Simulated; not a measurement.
# How many bands does the GW gap of HfS2/HfS2 (1T bilayer) need?

How do accuracy and time trade against each other in G0W0 on HfS2/HfS2 (1T bilayer)?

Program: an electronic-structure code. Level of theory: G0W0 on PBEsol, plane waves, PAW; PAW set soft_1. Results are calculated unless marked as measured.

## (1) The starting structure

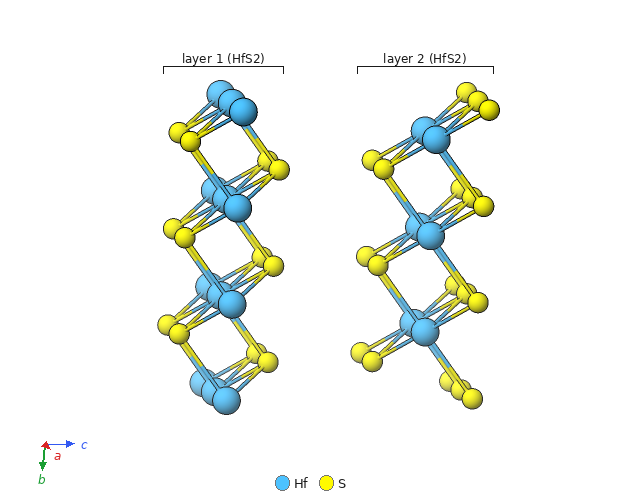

The cell as given, from the side, with the c axis across the page (hafnium blue, sulfur yellow). 2×3×1 cells are drawn. Bonds to atoms that aren't drawn are left out. Some periodic images of atoms are drawn too.

The cell holds 6 atoms: 2 Hf and 4 S. Cell: a = 3.569 Å, b = 3.569 Å, c = 41.200 Å, α = 90.0°, β = 90.0°, γ = 120.0°. Regions: layer 1 (HfS2), 3 atoms (1 Hf and 2 S); layer 2 (HfS2), 3 atoms (1 Hf and 2 S). Vacuum lies along c.

Structure file:

```cif
data_structure
_symmetry_space_group_name_H-M 'P 1'
_symmetry_Int_Tables_number 1
_cell_length_a 3.5689
_cell_length_b 3.5689
_cell_length_c 41.2000
_cell_angle_alpha 90.000
_cell_angle_beta 90.000
_cell_angle_gamma 120.000
_cell_volume 454.45
loop_
_atom_site_label
_atom_site_type_symbol
_atom_site_fract_x
_atom_site_fract_y
_atom_site_fract_z
_atom_site_occupancy
Hf1 Hf 0.00000 0.00000 0.42583 1
S2 S 0.33333 0.66667 0.46099 1
S3 S 0.66667 0.33333 0.39053 1
Hf4 Hf 0.66667 0.33333 0.57417 1
S5 S 0.00000 0.00000 0.60947 1
S6 S 0.33333 0.66667 0.53901 1
```

The structure was relaxed with PBEsol-D3(BJ). The runs that relaxed it are not among those shown. Spin-orbit coupling is left out unless a step names it. The Coulomb interaction is cut off across the vacuum.

## (2) 270 empty bands, screening to 41 eV

Now the one-shot GW correction: screening in the RPA, then the self-energy of the levels asked for. This step takes PAW set soft_1 files.

File input.yaml:

```yaml
crystal:
  lattice:
    - [3.5688678233, 0.0, 0.0]
    - [-1.7844339116, 3.0907301977, 0.0]
    - [0.0, 0.0, 41.2]
  atoms:
    - { symbol: Hf, position: [0.0, 0.0, 0.4258347697] }
    - { symbol: S, position: [0.3333333333, 0.6666666667, 0.4609932661] }
    - { symbol: S, position: [0.6666666667, 0.3333333333, 0.3905343352] }
    - { symbol: Hf, position: [0.6666666667, 0.3333333333, 0.5741652303] }
    - { symbol: S, position: [0.0, 0.0, 0.6094656648] }
    - { symbol: S, position: [0.3333333333, 0.6666666667, 0.5390067339] }
  periodic: [true, true, false]
kpoints:
  mp_grid: { grid: [6, 6, 1] }
hamiltonian:
  xc: pbesol
  pseudopotentials: { kind: paw, paw: { folder: soft_1 }, xc_functional: pbe }
scf:
  occupations: { method: fixed }
gw:
  n_empty_bands: 270
  ecut_chi: 41
  qp_bands: [v2, c2]
  qp_kpoints: band_edges
  screening: { model: contour_deformation }
```

Command:

```bash
$ dft run input.yaml --threads 8 --pin off --max-ram 17510MiB --backend cpu --events-out ev --progress --plain --runs-dir out
```

Numbers of over 12 decimals in the logs are rounded to 6 here.

The log of the run:

```text
Engine: dft, aarch64-unknown-linux-gnu
Pseudopotentials: kind: paw
Pseudopotential: Hf, paw, valence charge 26, recommended cutoff 420 eV (normal), soft_1/Hf.paw
Pseudopotential: S, paw, valence charge 6, recommended cutoff 420 eV (normal), soft_1/S.paw
Functional definition: PBEsol
  exchange = pbesol_x
  correlation = pbesol_c
Crystal: 6 atoms, lattice volume = 454.453 Å³
Basis set: ecut = 420 eV, 8759 PW (Γ)
Bands: 46, of which v1, the nominal top of the filled ones, is band 38 counted from 1 (37 counted from 0)
Symmetry: 12 space group operations
Space group: P-3m1 (ITA 164), of the structure as read, at distance tolerance 7.7e-5 Å
k-points: 7 of 36
Non-local potential: Hf, projectors of the file, l = 0: 3, l = 1: 2, l = 2: 2, l = 3: 3
Non-local potential: S, projectors of the file, l = 0: 2, l = 1: 2, l = 2: 1
PAW form: soft (Blöchl's): semilocal exchange-correlation on the pseudo side does not see the compensation charge
PAW frozen core: Hf, regenerated for the run's functional, and the local potential with it (the file was generated under x = pbe(κ = 0.804, μ = 0.219515), c = pbe(β = 0.066725))
PAW frozen core: S, regenerated for the run's functional, and the local potential with it (the file was generated under x = pbe(κ = 0.804, μ = 0.219515), c = pbe(β = 0.066725))
PAW one-centre angular grid: Hf, 590 points (default); XC on 64 Gauss nodes
PAW one-centre angular grid: S, 110 points (default); XC on 64 Gauss nodes
Initial density: superposition of atomic densities (neutral atoms: chi_scale 0, normalization atom)
Initial wavefunctions: pseudopotential atomic-orbital guess
Functional: x = pbesol(κ = 0.804, μ = 0.123457), c = pbesol(β = 0.046)
SCF iter   1: F=—  HF=-34748.138912 eV  |F-HF|=—  |Δ(HF+E_count)|=         —  Δρ=2.67e-2  dr2=4.84e0  ethr=3.10e-3  ⟨swp⟩=6.9  Hψ=1573  notcnv=0  defer=38
preconditioner: auto → Resta (q_TF=auto, 2.025 Å⁻¹)  ε∞=2.4  [insulator: Δε(μ)=1.726 eV  Ē_g=11.563 eV  n_scr=26 (ndim 8)  ℏωp=13.5 eV  f_vac=0.695  ε∞_Penn≈2.4  vacuum switching on, ρ_ref=9.7e-3 e/Å³]
SCF iter   2: F=—  HF=-34746.683643 eV  |F-HF|=—  |Δ(HF+E_count)|=    1.46e0  Δρ=1.04e-2  dr2=5.78e-1  ethr=3.10e-3  ⟨swp⟩=4.4  Hψ=804  notcnv=0  defer=39
SCF iter   3: F=—  HF=-34746.580654 eV  |F-HF|=—  |Δ(HF+E_count)|=   1.03e-1  Δρ=5.15e-3  dr2=1.19e-1  ethr=7.61e-4  ⟨swp⟩=3.3  Hψ=711  notcnv=0  defer=40
SCF iter   4: F=—  HF=-34746.568032 eV  |F-HF|=—  |Δ(HF+E_count)|=   1.26e-2  Δρ=2.33e-3  dr2=1.76e-2  ethr=1.57e-4  ⟨swp⟩=4.3  Hψ=769  notcnv=0  defer=40
SCF iter   5: F=—  HF=-34746.572737 eV  |F-HF|=—  |Δ(HF+E_count)|=   4.70e-3  Δρ=9.06e-4  dr2=2.94e-2  ethr=2.31e-5  ⟨swp⟩=4.1  Hψ=656  notcnv=0  defer=42
SCF iter   6: F=—  HF=-34746.569309 eV  |F-HF|=—  |Δ(HF+E_count)|=   3.43e-3  Δρ=2.60e-4  dr2=6.58e-4  ethr=2.31e-5  ⟨swp⟩=4.3  Hψ=541  notcnv=0  defer=42
SCF iter   7: F=—  HF=-34746.569276 eV  |F-HF|=—  |Δ(HF+E_count)|=   3.24e-5  Δρ=1.09e-4  dr2=4.84e-5  ethr=8.65e-7  ⟨swp⟩=3.3  Hψ=801  notcnv=0  defer=42
SCF iter   8: F=—  HF=-34746.569296 eV  |F-HF|=—  |Δ(HF+E_count)|=   1.91e-5  Δρ=5.95e-5  dr2=1.77e-5  ethr=6.36e-8  ⟨swp⟩=2.7  Hψ=680  notcnv=0  defer=40
SCF iter   9: F=—  HF=-34746.569323 eV  |F-HF|=—  |Δ(HF+E_count)|=   2.79e-5  Δρ=2.38e-5  dr2=3.33e-6  ethr=2.32e-8  ⟨swp⟩=3.0  Hψ=731  notcnv=0  defer=40
SCF iter  10: F=—  HF=-34746.569323 eV  |F-HF|=—  |Δ(HF+E_count)|=   8.13e-7  Δρ=4.83e-6  dr2=1.08e-7  ethr=4.38e-9  ⟨swp⟩=2.9  Hψ=651  notcnv=0  defer=40
SCF iter  11: F=-34746.569323 eV  HF=-34746.569323 eV  |F-HF|=1.28e-8  |Δ(HF+E_count)|=   4.35e-8  Δρ=1.22e-6  dr2=1.24e-8  ethr=1.32e-10  ⟨swp⟩=23.7  Hψ=2087  notcnv=0
SCF 1 converged in 11 iterations: F = -34746.569323 eV  dr2 = 1.24e-8
  greatest PAW one-centre occupation: 0.998 electrons in one spin orbital (limit 2), on the Hf atom at site 3 (counted from 0), in its partial waves of l = 0
NSCF: frozen V_eff on 7 k-points
G₀W₀ screening: q 1/7
[... further progress lines ...]
SCF converged after 11 iterations
Free energy (F): -34746.569323 eV
Harris-Foulkes:  -34746.569323 eV  (|F-HF|=1.28e-8)
Internal energy: -34746.569323 eV  (E = F + TS)
E sigma→0 (E₀):  -34746.569323 eV
Fermi energy:    -6.220907 eV
--- Per-component energies (eV) ---
  E_band       = -1574.380619
  E_kinetic    = 1236.322983
  E_local      = -332373.919023  (includes V_loc(G=0)·N_el)
  E_nonlocal   = 274.872859
  E_hartree    = 165146.371762
  E_xc         = -881.034463
  E_vxc        = -839.197973  (∫ρ·V_xc dr)
  E_paw        = -17523.445306  (= ΣΔE_a)
  E_vpaw       = -165.239513  (= ΣTr[D̂ρ^β])
  E_aug_tail   = 0.000174  (compensation charges beyond the density's cutoff)
  E_ewald      = 149371.511782
  E_core_change = 2.749910  (= ΣΔE_core)
  E_smearing   = -0.000000  (= −TS)
  E_closure    = 0.000000  (closes the sum)
  Σ components = -34746.569323   (vs F -34746.569323, Δ=0.00e0)
--- Band table (eV; the first three rows and the last of 7) ---
  k-point 0: bands = [... 34 lower, -6.3153, -6.3153, -6.2209, -6.2209, -4.3147, -4.3147, -4.3122, -4.3122, ... 4 higher]
  k-point 1: bands = [... 34 lower, -7.2363, -6.9464, -6.8671, -6.4658, -4.5113, -4.4439, -3.4939, -3.4618, ... 4 higher]
  k-point 2: bands = [... 34 lower, -7.5553, -7.4023, -7.3200, -6.9932, -5.1391, -4.9364, -2.5291, -2.4900, ... 4 higher]
  k-point 6: bands = [... 34 lower, -8.3002, -8.2134, -8.2134, -7.7332, -3.5041, -3.5041, -2.8703, -2.7032, ... 4 higher]
--- G₀W₀: contour deformation, 7 samples at zero and on the imaginary axis and 1 off it, 36 q-points, 270 empty bands' worth ---
  eigenvalues of the whole cell's RPA ε∞ on this k-mesh (on a slab, of 1 + 4πα/V) = 1.2334, 4.5327, 4.5327; static W/v taken at q = 0 is 0.391061
  gw.qp_kpoints: band_edges: 5 of 7 stored k-points solved, in 1 pass; an edge of the gap read off the rows below is read off those points alone
    valence top: of the k-points left out ik 5 came nearest to being solved in a further pass, in band 38 (counted from 1, as in the quasiparticle table): it holds the edge there only if its correction is more favourable than any solved in that band by at least 1.146 eV; those differ by 0.116 eV
    conduction bottom: of the k-points left out ik 5 came nearest to being solved in a further pass, in band 39 (counted from 1, as in the quasiparticle table): it holds the edge there only if its correction is more favourable than any solved in that band by at least 1.015 eV; those differ by 0.178 eV
    ik  band        ε_KS         Σx   Σc(E_QP)       V_xc       Z   E_QP_lin       E_QP  E_QP is
     0    37     -6.2209   -18.7168     2.1005   -16.5071  0.7390    -6.3304    -6.3301  root
     0    38     -6.2209   -18.7168     2.1005   -16.5071  0.7390    -6.3304    -6.3301  root
     0    39     -4.3147   -10.8768    -4.2709   -16.1446  0.7401    -3.2775    -3.3178  root
     0    40     -4.3147   -10.8768    -4.2709   -16.1446  0.7401    -3.2775    -3.3178  root
     1    37     -6.8671   -18.1718     2.0310   -16.0209  0.7335    -6.9874    -6.9870  root
     1    38     -6.4658   -18.0965     2.2352   -15.7106  0.7322    -6.6172    -6.6166  root
     1    39     -4.5113   -10.5613    -3.9951   -15.4761  0.7419    -3.5597    -3.5916  root
     1    40     -4.4439   -10.5919    -4.0375   -15.5580  0.7410    -3.4822    -3.5153  root
     2    37     -7.3200   -18.4626     2.4129   -15.8539  0.7271    -7.5169    -7.5158  root
     2    38     -6.9932   -18.0558     2.3381   -15.5618  0.7243    -7.1499    -7.1490  root
     2    39     -5.1391   -10.1256    -3.6795   -14.6498  0.7477    -4.2702    -4.2945  root
     2    40     -4.9364   -10.4551    -3.6717   -14.9868  0.7437    -4.0493    -4.0764  root
     3    37     -7.3640   -18.0384     2.4914   -15.3435  0.7195    -7.5691    -7.5675  root
     3    38     -7.3072   -18.7274     2.5776   -15.9250  0.7271    -7.5337    -7.5321  root
     3    39     -5.3543   -10.2858    -3.4909   -14.5961  0.7476    -4.5129    -4.5349  root
     3    40     -5.1029   -10.7337    -3.4640   -15.0377  0.7431    -4.2383    -4.2629  root
     4    37     -7.2196   -18.2430     2.6101   -15.4064  0.7175    -7.4480    -7.4461  root
     4    38     -6.6528   -18.3220     2.3347   -15.8443  0.7286    -6.7964    -6.7958  root
     4    39     -4.0818   -10.4857    -4.2774   -15.6903  0.7337    -3.1205    -3.1546  root
     4    40     -3.9083   -10.5981    -4.3307   -15.8684  0.7305    -2.9313    -2.9687  root
```

Wall time 70 s (8 threads of Arm Neoverse V1, shared host); peak memory 3.3 GiB.

In the SCF lines HF is the Harris–Foulkes energy and dr2 the Hartree energy of the density residual, in eV; the loop may stop once dr2 is under the threshold and the program's other checks hold. Hψ counts applications of the Hamiltonian.

This step gave:

- bands summed: 308
- plane waves in the screening matrix: 241
- q-points in the mesh: 36
- G0W0 gap on the mesh: 1.795 eV
- k of the valence top: 0, 0, 0
- k of the conduction bottom: 0, -0.5, 0
- starting gap on the mesh: 0.8666 eV
- Z at the valence top: 0.7390
- Z at the conduction bottom: 0.7476
- least direct G0W0 gap on the computed points: 2.855 eV

The gap on the mesh goes from 0.87 eV to 1.80 eV, a correction of +0.93 eV. Between the two edge states, bare exchange in place of the xc potential would open the gap by 6.52 eV, and correlation takes back 5.59 eV.

## (3) 670 empty bands, screening to 75 eV

Another rung: the empty bands reach about as high as the screening cutoff, so the two stay in balance.

input.yaml: that of step 2 with these lines changed.

```diff
@@ -20,5 +20,6 @@
   occupations: { method: fixed }
+  convergence: { dr2_threshold: 1.0e-10 }
 gw:
-  n_empty_bands: 270
-  ecut_chi: 41
+  n_empty_bands: 670
+  ecut_chi: 75.0
   qp_bands: [v2, c2]
```

The log of the run:

```text
[...]
Crystal: 6 atoms, lattice volume = 454.453 Å³
Basis set: ecut = 420 eV, 8759 PW (Γ)
Bands: 46, of which v1, the nominal top of the filled ones, is band 38 counted from 1 (37 counted from 0)
[... 1 set-up line as in the run before ...]
[...]
k-points: 7 of 36
[...]
SCF iter   1: F=—  HF=-34748.138912 eV  |F-HF|=—  |Δ(HF+E_count)|=         —  Δρ=2.67e-2  dr2=4.84e0  ethr=3.10e-3  ⟨swp⟩=6.9  Hψ=1573  notcnv=0  defer=38
[...]
SCF iter  14: F=-34746.569323 eV  HF=-34746.569323 eV  |F-HF|=2.84e-10  |Δ(HF+E_count)|=  1.46e-11  Δρ=4.32e-8  dr2=2.12e-11  ethr=1.00e-12  ⟨swp⟩=24.1  Hψ=2123  notcnv=0
SCF 1 converged in 14 iterations: F = -34746.569323 eV  dr2 = 2.12e-11
[...]
NSCF: frozen V_eff on 7 k-points
G₀W₀ screening: q 1/7
[... further progress lines ...]
SCF converged after 14 iterations
Free energy (F): -34746.569323 eV
[...]
Internal energy: -34746.569323 eV  (E = F + TS)
E sigma→0 (E₀):  -34746.569323 eV
Fermi energy:    -6.220928 eV
[...]
--- Band table (eV; the first three rows and the last of 7) ---
  k-point 0: bands = [... 34 lower, -6.3153, -6.3153, -6.2209, -6.2209, -4.3148, -4.3148, -4.3123, -4.3123, ... 4 higher]
  k-point 1: bands = [... 34 lower, -7.2363, -6.9464, -6.8672, -6.4658, -4.5114, -4.4440, -3.4940, -3.4618, ... 4 higher]
  k-point 2: bands = [... 34 lower, -7.5553, -7.4023, -7.3200, -6.9932, -5.1391, -4.9364, -2.5292, -2.4900, ... 4 higher]
  k-point 6: bands = [... 34 lower, -8.3002, -8.2134, -8.2134, -7.7333, -3.5041, -3.5041, -2.8703, -2.7033, ... 4 higher]
[...]
bands read: the sum over 708 bands ends inside a degenerate multiplet in 1 slot, whose members it reads at an even weight; the widest, k=6: bands 708 to 709 (counted from 1) at 1/2 each
[...]
0    37     -6.2209   -18.7168     1.8003   -16.5071  0.7307    -6.6351    -6.6303  root
     0    38     -6.2209   -18.7168     1.8003   -16.5071  0.7307    -6.6351    -6.6303  root
     0    39     -4.3148   -10.8768    -4.5152   -16.1446  0.7344    -3.5409    -3.5621  root
     0    40     -4.3148   -10.8768    -4.5152   -16.1446  0.7344    -3.5409    -3.5621  root
     1    37     -6.8672   -18.1717     1.7550   -16.0209  0.7261    -7.2681    -7.2630  root
     1    38     -6.4658   -18.0965     1.9601   -15.7106  0.7236    -6.8973    -6.8916  root
     1    39     -4.5114   -10.5613    -4.2311   -15.4761  0.7362    -3.8111    -3.8276  root
     1    40     -4.4440   -10.5919    -4.2744   -15.5580  0.7352    -3.7351    -3.7522  root
[...]
4    37     -7.2196   -18.2430     2.3589   -15.4064  0.7097    -7.7062    -7.6972  root
     4    38     -6.6529   -18.3220     2.0585   -15.8443  0.7199    -7.0777    -7.0720  root
     4    39     -4.0819   -10.4857    -4.5157   -15.6903  0.7280    -3.3751    -3.3929  root
     4    40     -3.9083   -10.5981    -4.5744   -15.8684  0.7245    -3.1929    -3.2125  root
```

The job ended after 5.7 min (8 threads; peak memory 9 GiB; 43 min of CPU time).

Numbers from this step:

```yaml
bands_summed: 708
plane_waves_in_the_screening_matrix: 713
q_points_in_the_mesh: 36
g0w0_gap_on_the_mesh: 1.876 eV
k_of_the_valence_top: 0, 0, 0
k_of_the_conduction_bottom: 0, -0.5, 0
starting_gap_on_the_mesh: 0.8666 eV
z_at_the_valence_top: 0.7307
z_at_the_conduction_bottom: 0.7421
least_direct_g0w0_gap_on_the_computed_points: 2.896 eV
```

Against the run with 6×6×1 mesh, 270 empty bands, screening to 41 eV, PAW set soft_1 files, the gap moves by +0.08 eV.

## (4) The runs together

Times are wall times on 8 threads of Arm Neoverse V1, shared host, good to a factor of about two.

```
 mesh           files            frequency  bands summed  cutoff (eV)  start (eV)  G0W0 (eV)     time  host memory (GiB)
6×6×1  PAW set soft_1  contour deformation           308           41       0.867      1.795     70 s                3.3
6×6×1  PAW set soft_1  contour deformation           708           75       0.867      1.876  5.7 min                9.0
```

The parts of the quasiparticle energy at the two band edges (eV; QP = start + Σx + Σc − Vxc):

```
      run               edge  start      Σx     Σc     Vxc     Z     QP
308 bands        valence top  -6.22  -18.72   2.10  -16.51  0.74  -6.33
308 bands  conduction bottom  -5.35  -10.29  -3.49  -14.60  0.75  -4.53
708 bands        valence top  -6.22  -18.72   1.80  -16.51  0.73  -6.63
708 bands  conduction bottom  -5.35  -10.29  -3.71  -14.60  0.74  -4.75
```

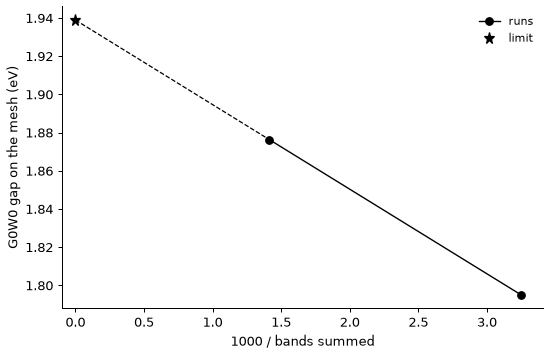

The gap against one over the number of bands; the dashed line carries the two highest rungs to the limit.

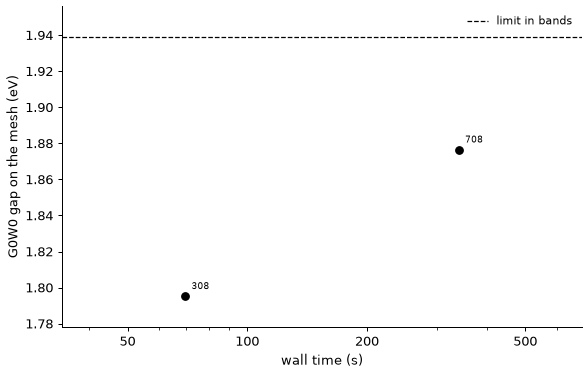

Result against wall time.

## (5) Outcome

```
308 bands, 41 eV                    : 1.795 eV
708 bands, 75 eV                    : 1.876 eV
estimated limit in bands and cutoff : 1.94 eV
mesh and start                      : 6×6×1, PBEsol
```

**Reading.** A line in one over the bands through the two rungs gives 1.94 eV, +0.06 eV from the top rung; with two points alone it is an unchecked estimate. The rungs stand 0.14 eV (308 bands) and 0.06 eV (708 bands) from it. From 308 to 708 bands the gap moves by +0.08 eV while the time grows 4.9-fold. Σc changes by −0.30 eV at the valence top and −0.22 eV at the conduction bottom, so the levels themselves move more than the gap between them. The mesh in the plane is coarse for a sheet; gap and any exciton binding can still move on denser ones. The many-body steps are scalar-relativistic: spin-orbit coupling is not in them.

[Paths, hosts, dates, memory and timing lines, banners, echoed tables and standing remarks are left out of the program output.]

[Logs are printed without paths, hosts, clocks, repeated set-up lines and the standing remarks that a program may print on its own settings, such as how far it seeks lower states.]

[Runs of the session that timed out or met a known fault of the program may be left out.]

[Cells called generated may have been cut or substituted from an entry of the Crystallography Open Database or the Materials Project.]

[Hosts, paths, dates, database ids (printed as entryN), source tags and the programs' standing remarks are cut or masked in the printed files.]
